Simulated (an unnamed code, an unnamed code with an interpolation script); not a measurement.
**G0W0 band structure of MoS2 (P6_3/mmc)**

Wanted: quasiparticle gap and band widths of MoS2 (P6_3/mmc) over the whole zone.

Method: LDA, Wannier functions and G0W0, plane waves, PAW, in the unnamed code.

The database entry behind the starting cell differs from later determinations by our own check (about 0.3 % long), so it need not match the best structure at ambient conditions.

### Step 1. The starting structure

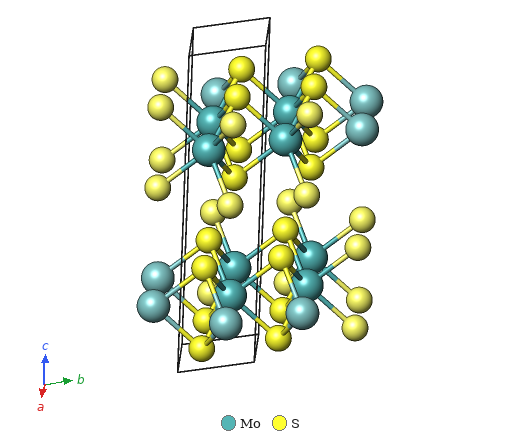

Start, viewed slightly off an axis; molybdenum teal, sulfur yellow. 2×2×1 cells are drawn. Some periodic images of atoms are drawn too.

The cell and positions come from the Crystallography Open Database and are kept as given unless a step says otherwise.

### Step 2. LDA bands

Levels along a band path, at the cheap level, show where the edges lie and whether the meshes to come will hold them.

This step: DFT, LDA, plane waves, PAW; PAW set soft_1.

File input.yaml:

```yaml
crystal:
  lattice:
    - [3.169, 0.0, 0.0]
    - [-1.5845, 2.7444345, 0.0]
    - [0.0, 0.0, 12.324]
  atoms:
    - { symbol: Mo, position: [0.33333333, 0.66666667, 0.25] }
    - { symbol: Mo, position: [0.66666667, 0.33333333, 0.75] }
    - { symbol: S, position: [0.33333333, 0.66666667, 0.623] }
    - { symbol: S, position: [0.66666667, 0.33333333, 0.123] }
    - { symbol: S, position: [0.33333333, 0.66666667, 0.877] }
    - { symbol: S, position: [0.66666667, 0.33333333, 0.377] }
kpoints:
  mp_grid: { grid: [6, 6, 2] }
  band_path:
    path:
      - [[0.0, 0.0, 0.0], [0.5, 0.0, 0.0], [0.33333333, 0.33333333, 0.0], [0.0, 0.0, 0.0], [0.0, 0.0, 0.5], [0.5, 0.0, 0.5], [0.33333333, 0.33333333, 0.5], [0.0, 0.0, 0.5]]
      - [[0.5, 0.0, 0.5], [0.5, 0.0, 0.0]]
      - [[0.33333333, 0.33333333, 0.5], [0.33333333, 0.33333333, 0.0]]
    npoints: 10
hamiltonian:
  xc: lda
  pseudopotentials: { kind: paw, paw: { folder: soft_1 }, xc_functional: pbe }
scf:
  occupations: { method: fermi_dirac, width: 0.02 }
  n_extra_bands: 57
output:
  eigenvalues: true
  fatbands: true
  write_density: true
  write_potential: true
  elf: true
  volumetric_format: npy
```

Command:

```
dft run input.yaml --threads 3 --pin off --max-ram 92160MiB --backend cuda --events-out ev --progress --plain --runs-dir out --devices 1 --max-vram 13GiB
```

Numbers of over 12 decimals in the logs are rounded to 6 here.

Output:

```text
scf.n_extra_bands = 57 over 26 filled bands (N_el = 52.0): the run solves 83 bands
GPUs: using 1 of 1 available (devices: 1).
Engine: dft, x86_64-unknown-linux-gnu
Pseudopotentials: kind: paw
Pseudopotential: Mo, paw, valence charge 14, recommended cutoff 420 eV (normal), soft_1/Mo.paw
Pseudopotential: S, paw, valence charge 6, recommended cutoff 420 eV (normal), soft_1/S.paw
Functional definition: SPW92
  exchange = slater_x
  correlation = pw_c
device memory: the entry about to start is reckoned to put 4.5 GiB on a device that reports 48.4 GiB free (of which the cap on the GPU budget leaves the run 13.0 GiB)
GPU FFT provider: cuFFT
GPU libraries: cuBLAS 13.8.2, cuFFT 12.4.0, cuSOLVER 12.3.4
Crystal: 6 atoms, lattice volume = 107.183 Å³
Basis set: ecut = 420 eV, 2081 PW (Γ)
Bands: 83, of which v1, the nominal top of the filled ones, is band 26 counted from 1 (25 counted from 0)
Symmetry: 24 space group operations
Space group: P63/mmc (ITA 194), of the structure as read, at distance tolerance 4.8e-5 Å
k-points: 14 of 72
Non-local potential: Mo, projectors of the file, l = 0: 3, l = 1: 2, l = 2: 2, l = 3: 1
Non-local potential: S, projectors of the file, l = 0: 2, l = 1: 2, l = 2: 1
PAW form: soft (Blöchl's): semilocal exchange-correlation on the pseudo side does not see the compensation charge
PAW frozen core: Mo, regenerated for the run's functional, and the local potential with it (the file was generated under x = pbe(κ = 0.804, μ = 0.219515), c = pbe(β = 0.066725))
PAW frozen core: S, regenerated for the run's functional, and the local potential with it (the file was generated under x = pbe(κ = 0.804, μ = 0.219515), c = pbe(β = 0.066725))
PAW one-centre angular grid: Mo, 590 points (default); XC on 64 Gauss nodes
PAW one-centre angular grid: S, 110 points (default); XC on 64 Gauss nodes
Initial density: superposition of atomic densities (chi_scale 0.1, normalization cell, long waves kept (reshape's long-wave potential 0.07 eV rms))
Initial wavefunctions: pseudopotential atomic-orbital guess
GPU buffer pool allocated for 51840 grid points (all kernels)
GPU transforms: local potential and band sums: pruned to the plane-wave sphere, on 24×24×90
Functional: x = slater, c = lda
SCF iter   1: F=—  HF=-13171.449946 eV  |F-HF|=—  |Δ(HF+E_count)|=         —  Δρ=6.06e-2  dr2=4.94e0  ethr=3.10e-3  ⟨swp⟩=6.1  Hψ=5984  notcnv=0  defer=224
preconditioner: auto → Resta (q_TF=auto, 2.418 Å⁻¹)  ε∞=2.0  [insulator: Δε(μ)=0.722 eV  Ē_g=21.574 eV  σ=0.020 eV  W_gap=1.00  n_scr=26 (ndim 8)  ℏωp=21.5 eV  f_vac=0.001  D(μ)=0.00/eV (n_scr^D=0)  ε∞_Penn≈2.0]
SCF iter   2: F=—  HF=-13169.964786 eV  |F-HF|=—  |Δ(HF+E_count)|=    1.49e0  Δρ=2.81e-2  dr2=8.82e-1  ethr=3.10e-3  ⟨swp⟩=2.1  Hψ=1480  notcnv=0  defer=686
SCF iter   3: F=—  HF=-13169.771821 eV  |F-HF|=—  |Δ(HF+E_count)|=   1.93e-1  Δρ=8.85e-3  dr2=9.39e-2  ethr=1.70e-3  ⟨swp⟩=2.8  Hψ=755  notcnv=0  defer=686
SCF iter   4: F=—  HF=-13169.755176 eV  |F-HF|=—  |Δ(HF+E_count)|=   1.66e-2  Δρ=6.92e-4  dr2=4.95e-4  ethr=1.81e-4  ⟨swp⟩=2.2  Hψ=657  notcnv=0  defer=686
SCF iter   5: F=—  HF=-13169.755187 eV  |F-HF|=—  |Δ(HF+E_count)|=   1.16e-5  Δρ=1.96e-4  dr2=2.39e-5  ethr=9.52e-7  ⟨swp⟩=3.2  Hψ=1220  notcnv=0  defer=686
SCF iter   6: F=—  HF=-13169.755264 eV  |F-HF|=—  |Δ(HF+E_count)|=   7.63e-5  Δρ=4.32e-5  dr2=1.41e-6  ethr=4.59e-8  ⟨swp⟩=2.1  Hψ=1213  notcnv=0  defer=686
SCF iter   7: F=-13169.755263 eV  HF=-13169.755263 eV  |F-HF|=5.27e-9  |Δ(HF+E_count)|=   4.29e-7  Δρ=8.03e-6  dr2=4.33e-8  ethr=1.92e-10  ⟨swp⟩=12.2  Hψ=7787  notcnv=0
SCF 1 converged in 7 iterations: F = -13169.755263 eV  dr2 = 4.33e-8
[...]
device memory: the entry about to start is reckoned to put 3.7 GiB on a device that reports 50.4 GiB free (of which the cap on the GPU budget leaves the run 13.0 GiB)
NSCF: frozen V_eff on 93 k-points
SCF converged after 7 iterations
Free energy (F): -13169.755263 eV
Harris-Foulkes:  -13169.755263 eV  (|F-HF|=5.27e-9)
Internal energy: -13169.755263 eV  (E = F + TS)
E sigma→0 (E₀):  -13169.755263 eV
Fermi energy:    11.051555 eV
--- Per-component energies (eV) ---
  E_band       = -323.066201
  E_kinetic    = 1269.214827
  E_local      = -3931.219514  (includes V_loc(G=0)·N_el)
  E_nonlocal   = 448.242832
  E_hartree    = 1514.208772
  E_xc         = -703.826079
  E_vxc        = -771.292480  (∫ρ·V_xc dr)
  E_paw        = -8506.718156  (= ΣΔE_a)
  E_vpaw       = -366.430043  (= ΣTr[D̂ρ^β])
  E_aug_tail   = 0.000079  (compensation charges beyond the density's cutoff)
  E_ewald      = -3261.216447
  E_core_change = 1.558422  (= ΣΔE_core)
  E_smearing   = -0.000000  (= −TS)
  E_closure    = 0.000000  (closes the sum)
  Σ components = -13169.755263   (vs F -13169.755263, Δ=0.00e0)
--- Band table (eV; the first three rows and the last of 14) ---
  k-point 0: bands = [... 22 lower, 8.5226, 9.4593, 9.5018, 10.6631, 12.7417, 12.7417, 12.7693, 12.7693, ... 53 higher]
  k-point 1: bands = [... 22 lower, 8.4992, 8.4992, 10.3940, 10.3940, 12.7471, 12.7471, 12.7471, 12.7471, ... 53 higher]
  k-point 2: bands = [... 22 lower, 8.5979, 9.4368, 9.5294, 9.8814, 12.1042, 12.4714, 12.5010, 12.7002, ... 53 higher]
  k-point 13: bands = [... 22 lower, 7.8083, 7.8083, 9.9353, 9.9353, 11.6814, 11.6814, 12.8847, 12.8847, ... 53 higher]
```

The job ended after 11 s (1 × NVIDIA H100 80GB HBM3 (shared by 6 runs) with 3 threads of AMD EPYC 7R13 (Zen 3), shared host; peak memory 0.96 GiB; 15 s of CPU time).

The column dr2 measures how far the density is from self-consistency, as an energy; F and HF (Harris–Foulkes) agree once it is small.

This step gave:

| Quantity | Value |
| --- | --- |
| filled bands | 26 |
| gap | 0.8128 eV |
| valence top at | Γ |
| conduction bottom at | k = (0.167, 0.167, 0.000) |
| least direct gap | 1.647 eV |

The gap is indirect, with the least direct gap 0.83 eV higher.

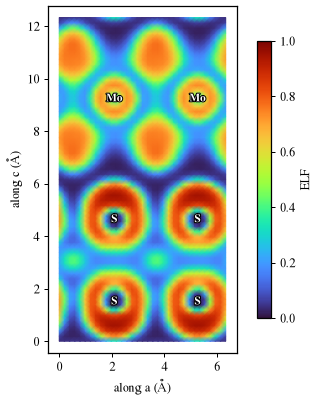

ELF in the ac plane at fractional y = 0.333, with atoms of Mo and S within 0.2 Å of it. It is the smooth field of the valence electrons, not physical close to the nuclei.

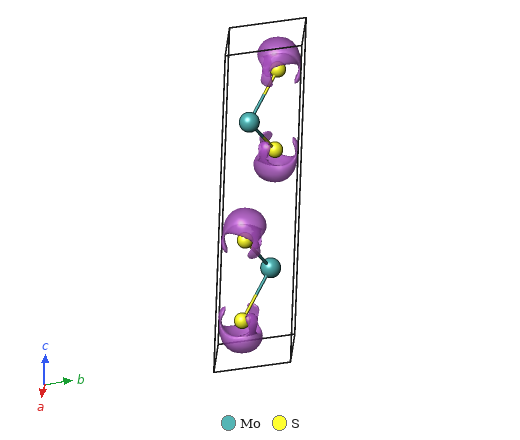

Surface of ELF = 0.85.

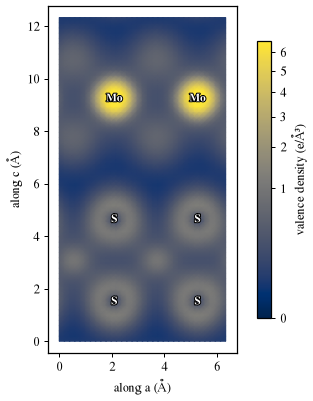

Valence density in the ac plane at fractional y = 0.333, with atoms of Mo and S within 0.2 Å of it. It is the smooth field of the valence electrons, not physical close to the nuclei. The colour scale is stretched toward low values.

### Step 3. Wannier functions (Mo:4d S:3p) on 12×12×4

Localised functions give a small Hamiltonian that interpolates between mesh points at no cost.

This step: maximally localised Wannier functions, LDA, plane waves, PAW; PAW set soft_1.

input.yaml, the sections that differ from step 2:

```yaml
kpoints:
  mp_grid: { grid: [6, 6, 2] }
scf:
  occupations: { method: fixed }
  n_extra_bands: 57
output:
  wannier:
    kmesh: [12, 12, 4]
    projections: [{ species: Mo, l: d, shell: 4 }, { species: S, l: p, shell: 3 }]
    minimise: true
    write_hr: true
    seedname: w
    conv_tol: 1.0e-06
    max_iter: 20000
    stability_check: false
    disentanglement:
      window: [3.61, 15.98]
      frozen_window: [3.61, 12.88]
      conv_tol: 1.0e-08
# crystal, hamiltonian: as in step 2
```

Output:

```text
[...]
GPUs: using 1 of 1 available (devices: 1).
[...]
GPU FFT provider: cuFFT
GPU libraries: cuBLAS 13.8.2, cuFFT 12.4.0, cuSOLVER 12.3.4
Crystal: 6 atoms, lattice volume = 107.183 Å³
Basis set: ecut = 420 eV, 2081 PW (Γ)
Bands: 83, of which v1, the nominal top of the filled ones, is band 26 counted from 1 (25 counted from 0)
Symmetry: 24 space group operations
[...]
k-points: 14 of 72
[...]
GPU buffer pool allocated for 51840 grid points (all kernels)
[...]
SCF iter   1: F=—  HF=-13171.447905 eV  |F-HF|=—  |Δ(HF+E_count)|=         —  Δρ=6.06e-2  dr2=4.94e0  ethr=3.10e-3  ⟨swp⟩=4.9  Hψ=4247  notcnv=0  defer=745
[...]
SCF iter   8: F=-13169.755263 eV  HF=-13169.755263 eV  |F-HF|=1.94e-8  |Δ(HF+E_count)|=   9.22e-8  Δρ=8.63e-6  dr2=5.11e-8  ethr=1.92e-10  ⟨swp⟩=12.6  Hψ=9244  notcnv=0
SCF 1 converged in 8 iterations: F = -13169.755263 eV  dr2 = 5.11e-8
[...]
NSCF: frozen V_eff on 14 k-points
the band table was solved once the SCF had ended and its energy, with any forces and stress, was formed, with the checks that follow a solve (4522 applications of the Hamiltonian). They found nothing against the state; the energy, forces and stress were not computed again (output.eigenvalues in the input reference)
[...]
the Wannier pass solved 61 of the 576 points of its mesh, and has the states at the others by symmetry: states obtained by the crystal's operations at points that were solved too leave a residual of 3.84e-13 eV (read by the count's bands and the next), within 6.67e-6 eV
SCF converged after 8 iterations
Free energy (F): -13169.755263 eV
[...]
Internal energy: -13169.755263 eV  (E = F + TS)
E sigma→0 (E₀):  -13169.755263 eV
Fermi energy:    10.663017 eV
[...]
--- Band table (eV; the first three rows and the last of 14) ---
  k-point 0: bands = [... 22 lower, 8.5226, 9.4592, 9.5018, 10.6630, 12.7417, 12.7417, 12.7693, 12.7693, ... 53 higher]
  k-point 1: bands = [... 22 lower, 8.4992, 8.4992, 10.3940, 10.3940, 12.7471, 12.7471, 12.7471, 12.7471, ... 53 higher]
  k-point 2: bands = [... 22 lower, 8.5980, 9.4368, 9.5295, 9.8814, 12.1042, 12.4713, 12.5010, 12.7002, ... 53 higher]
  k-point 13: bands = [... 22 lower, 7.8083, 7.8083, 9.9353, 9.9353, 11.6813, 11.6813, 12.8847, 12.8847, ... 53 higher]
Wannier search: line search 1 of at most 20000: gauge-dependent spread (as the search counts it) 2.6834018 Å², largest recent change 2.8e-1 Å² against conv_tol 1.0e-6 Å², 0 stops escaped
[...]
```

The job ended after 63 s (1 × NVIDIA H100 80GB HBM3 (shared by 6 runs) with 3 threads; peak memory 1.5 GiB; 94 s of CPU time).

Numbers from this step:

| Property | Result |
| --- | --- |
| gauge-invariant spread | 36.57 Å² |
| diagonal spread | 0.06167 Å² |
| off-diagonal spread | 2.238 Å² |
| total spread | 38.86 Å² |
| least projectability | 0.4815 |
| localisation steps | 2270 |
| disentanglement steps | 4 |
| r.m.s. interpolation error | 1.59e-4 eV |
| r.m.s. error near the gap | 2.27e-4 eV |

Near the gap the model misses directly solved bands by 0.2 meV r.m.s. and by 3 meV at most in the window tested. This tests the starting bands, not the corrections carried with them.

Wannier functions, by row:

```tsv
function	x (Å)	y (Å)	z (Å)	spread (Å²)	nearest atom	distance (Å)
1	0	1.837	3.081	1.532	Mo1	0.007
2	0	1.786	3.081	1.947	Mo1	0.044
3	0	1.873	3.081	1.947	Mo1	0.044
4	0	1.708	3.081	1.71	Mo1	0.122
5	0	1.943	3.081	1.717	Mo1	0.113
6	1.584	0.908	9.243	1.532	Mo2	0.007
7	1.584	0.958	9.243	1.947	Mo2	0.044
8	1.584	0.871	9.243	1.947	Mo2	0.044
9	1.584	1.037	9.243	1.71	Mo2	0.122
10	1.584	0.801	9.243	1.717	Mo2	0.113
11	0	1.819	7.592	1.849	S3	0.087
12	0	1.819	7.72	1.72	S3	0.044
13	0	1.851	7.72	1.721	S3	0.047
14	1.584	0.926	1.43	1.849	S4	0.087
15	1.584	0.926	1.558	1.72	S4	0.044
16	1.584	0.893	1.558	1.721	S4	0.047
17	0	1.819	10.89	1.849	S5	0.087
18	0	1.819	10.77	1.72	S5	0.044
19	0	1.851	10.77	1.721	S5	0.047
20	1.584	0.926	4.732	1.849	S6	0.087
21	1.584	0.926	4.604	1.72	S6	0.044
22	1.584	0.893	4.604	1.721	S6	0.047
```

Frozen up to 2.21 eV; above it the model need not follow the bands. The electronic bands at the labelled points (eV, zero at the valence-band top):

```tsv
point	band 23	band 24	band 25	band 26	band 27	band 28	band 29	band 30
Γ	-2.14	-1.20	-1.16	0.00	2.08	2.08	2.11	2.11
M	-1.72	-1.52	-1.42	-1.29	1.57	1.62	1.95	2.23
K	-2.67	-2.67	-0.80	-0.63	1.02	1.02	1.74	2.80
Γ	-2.14	-1.20	-1.16	0.00	2.08	2.08	2.11	2.11
A	-2.16	-2.16	-0.27	-0.27	2.08	2.08	2.08	2.08
L	-1.62	-1.62	-1.35	-1.35	1.59	1.59	2.10	2.10
H	-2.85	-2.85	-0.73	-0.73	1.02	1.02	2.22	2.22
A	-2.16	-2.16	-0.27	-0.27	2.08	2.08	2.08	2.08
jump to L	-1.62	-1.62	-1.35	-1.35	1.59	1.59	2.10	2.10
M	-1.72	-1.52	-1.42	-1.29	1.57	1.62	1.95	2.23
jump to H	-2.85	-2.85	-0.73	-0.73	1.02	1.02	2.22	2.22
K	-2.67	-2.67	-0.80	-0.63	1.02	1.02	1.74	2.80
```

The same for Kohn-Sham, solved directly:

```tsv
point	band 23	band 24	band 25	band 26	band 27	band 28	band 29	band 30
Γ	-2.14	-1.20	-1.16	0.00	2.08	2.08	2.11	2.11
M	-1.72	-1.52	-1.42	-1.29	1.57	1.62	1.95	2.23
K	-2.67	-2.67	-0.80	-0.63	1.02	1.02	1.74	2.80
Γ	-2.14	-1.20	-1.16	0.00	2.08	2.08	2.11	2.11
A	-2.16	-2.16	-0.27	-0.27	2.08	2.08	2.08	2.08
L	-1.62	-1.62	-1.35	-1.35	1.59	1.59	2.10	2.10
H	-2.85	-2.85	-0.73	-0.73	1.02	1.02	2.22	2.22
A	-2.16	-2.16	-0.27	-0.27	2.08	2.08	2.08	2.08
L	-1.62	-1.62	-1.35	-1.35	1.59	1.59	2.10	2.10
M	-1.72	-1.52	-1.42	-1.29	1.57	1.62	1.95	2.23
H	-2.85	-2.85	-0.73	-0.73	1.02	1.02	2.22	2.22
K	-2.67	-2.67	-0.80	-0.63	1.02	1.02	1.74	2.80
```

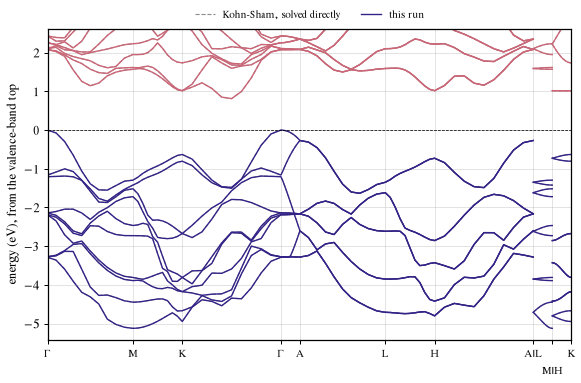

Electronic bands along the path; lines of filled and empty bands in two colours; dashed: Kohn-Sham, solved directly.

### Step 4. G0W0 at every point of the mesh: 6×6×2 mesh, 492 empty bands, screening to 160 eV, PAW set soft_1 files

Now the one-shot GW correction: screening in the RPA, then the self-energy of the levels asked for.

This step: G0W0 on LDA, plane waves, PAW; PAW set soft_1.

input.yaml, the sections that differ from step 3:

```yaml
scf:
  occupations: { method: fixed }
gw:
  n_empty_bands: 492
  ecut_chi: 160.0
  qp_bands: [v14, c6]
  screening: { model: contour_deformation }
# crystal, kpoints, hamiltonian: as in step 3
# output: removed
```

Output:

```text
GPUs: using 1 of 1 available (devices: 1).
[...]
GPU FFT provider: cuFFT
GPU libraries: cuBLAS 13.8.2, cuFFT 12.4.0, cuSOLVER 12.3.4
Crystal: 6 atoms, lattice volume = 107.183 Å³
Basis set: ecut = 420 eV, 2081 PW (Γ)
Bands: 32, of which v1, the nominal top of the filled ones, is band 26 counted from 1 (25 counted from 0)
Symmetry: 24 space group operations
[...]
k-points: 14 of 72
[...]
GPU buffer pool allocated for 51840 grid points (all kernels)
[...]
SCF iter   1: F=—  HF=-13171.439764 eV  |F-HF|=—  |Δ(HF+E_count)|=         —  Δρ=6.03e-2  dr2=4.90e0  ethr=3.10e-3  ⟨swp⟩=5.1  Hψ=1991  notcnv=0  defer=31
[...]
SCF iter   8: F=-13169.755263 eV  HF=-13169.755263 eV  |F-HF|=6.91e-10  |Δ(HF+E_count)|=   3.78e-7  Δρ=7.45e-6  dr2=5.48e-8  ethr=1.92e-10  ⟨swp⟩=6.0  Hψ=2235  notcnv=0
SCF 1 converged in 8 iterations: F = -13169.755263 eV  dr2 = 5.48e-8
[...]
NSCF: frozen V_eff on 14 k-points, pencils in batches of 32, up to order 128
[...]
G₀W₀ screening: q 1/14
[... further progress lines ...]
SCF converged after 8 iterations
Free energy (F): -13169.755263 eV
[...]
Internal energy: -13169.755263 eV  (E = F + TS)
E sigma→0 (E₀):  -13169.755263 eV
Fermi energy:    10.663038 eV
[...]
--- Band table (eV; the first three rows and the last of 14) ---
  k-point 0: bands = [... 22 lower, 8.5225, 9.4592, 9.5018, 10.6630, 12.7417, 12.7417, 12.7693, 12.7693, ... 2 higher]
  k-point 1: bands = [... 22 lower, 8.4992, 8.4992, 10.3940, 10.3940, 12.7471, 12.7471, 12.7471, 12.7471, ... 2 higher]
  k-point 2: bands = [... 22 lower, 8.5979, 9.4368, 9.5295, 9.8814, 12.1042, 12.4713, 12.5010, 12.7002, ... 2 higher]
  k-point 13: bands = [... 22 lower, 7.8083, 7.8083, 9.9353, 9.9353, 11.6813, 11.6813, 12.8847, 12.8847, ... 2 higher]
--- G₀W₀: contour deformation, 7 samples at zero and on the imaginary axis and 3 off it, 72 q-points, 492 empty bands' worth ---
  eigenvalues of the whole cell's RPA ε∞ on this k-mesh (on a slab, of 1 + 4πα/V) = 6.6222, 15.2947, 15.2947; static W/v taken at q = 0 is 0.068795
  bands read: the sum over 518 bands ends inside a degenerate multiplet in 1 slot, whose members it reads at an even weight; the widest, k=1: bands 517 to 520 (counted from 1) at 2/4 each
    ik  band        ε_KS         Σx   Σc(E_QP)       V_xc       Z   E_QP_lin       E_QP  E_QP is
     0    13      3.7594   -18.7551     4.4653   -14.1496  0.6639     3.6196     3.6192  root
     0    14      4.8278   -19.3858     3.8202   -15.4392  0.7119     4.7010     4.7014  root
     0    15      7.1094   -17.3774     2.8896   -14.1314  0.6965     6.7479     6.7530  root
     0    16      7.3762   -20.4347     2.3210   -18.1156  0.6954     7.3780     7.3780  root
     0    17      7.3762   -20.4347     2.3210   -18.1156  0.6954     7.3780     7.3780  root
     0    18      7.3891   -20.4347     2.3020   -18.1383  0.6956     7.3948     7.3948  root
     0    19      7.3891   -20.4347     2.3020   -18.1383  0.6956     7.3948     7.3948  root
     0    20      8.4759   -20.2360     1.3944   -18.8010  0.7346     8.4353     8.4353  root
     0    21      8.4759   -20.2360     1.3944   -18.8010  0.7346     8.4353     8.4353  root
     0    22      8.5225   -20.2882     1.3487   -18.9097  0.7354     8.4928     8.4928  root
     0    23      8.5225   -20.2882     1.3487   -18.9097  0.7354     8.4928     8.4928  root
     0    24      9.4592   -18.5914     0.9036   -17.7467  0.7282     9.5181     9.5182  root
     0    25      9.5018   -18.5010     1.8254   -16.2928  0.7448     9.1165     9.1190  root
     0    26     10.6630   -19.6822     0.3619   -19.3473  0.7359    10.6901    10.6901  root
[...]
13    28     11.6813   -16.0507    -4.1309   -20.7358  0.7309    12.2409    12.2355  root
    13    29     12.8847   -12.4573    -4.7923   -17.7821  0.7427    13.4237    13.4172  root
    13    30     12.8847   -12.4573    -4.7923   -17.7821  0.7427    13.4237    13.4172  root
    13    31     13.5055   -15.1226    -5.3508   -20.9450  0.6911    13.9883    13.9771  root
    13    32     13.5055   -15.1226    -5.3508   -20.9450  0.6911    13.9883    13.9771  root
```

Wall time 2.3 min (1 × NVIDIA H100 80GB HBM3 (shared by 6 runs) with 3 threads); peak memory 1.7 GiB; 3.6 min of CPU time.

This step gave:

| Quantity | Value |
| --- | --- |
| bands summed | 518 |
| RPA ε∞ on this mesh (eigenvalues) | 6.622, 15.29, 15.29 |
| plane waves in the screening matrix | 499 |
| q-points in the mesh | 72 |
| G0W0 gap on the mesh | 1.219 eV |
| k of the valence top | 0, 0, 0 |
| k of the conduction bottom | 0.1667, 0.1667, 0 |
| starting gap on the mesh | 0.8128 eV |
| Z at the valence top | 0.7359 |
| Z at the conduction bottom | 0.7474 |
| least direct G0W0 gap on the computed points | 2.072 eV |

The gap on the mesh goes from 0.81 eV to 1.22 eV, a correction of +0.41 eV. Between the two edge states, bare exchange in place of the xc potential would open the gap by 4.77 eV, and correlation takes back 4.36 eV.

(Part 1 of 2 ends here.)

[Paths, hosts, dates, memory and timing lines, banners, echoed tables and standing remarks are left out of the program output.]

[Logs are printed without paths, hosts, clocks, repeated set-up lines and the standing remarks that a program may print on its own settings, such as how far it seeks lower states.]

[Runs of the session that timed out or met a known fault of the program may be left out.]

[Hosts, paths, dates, database ids (printed as entryN), source tags and the programs' standing remarks are cut or masked in the printed files.]
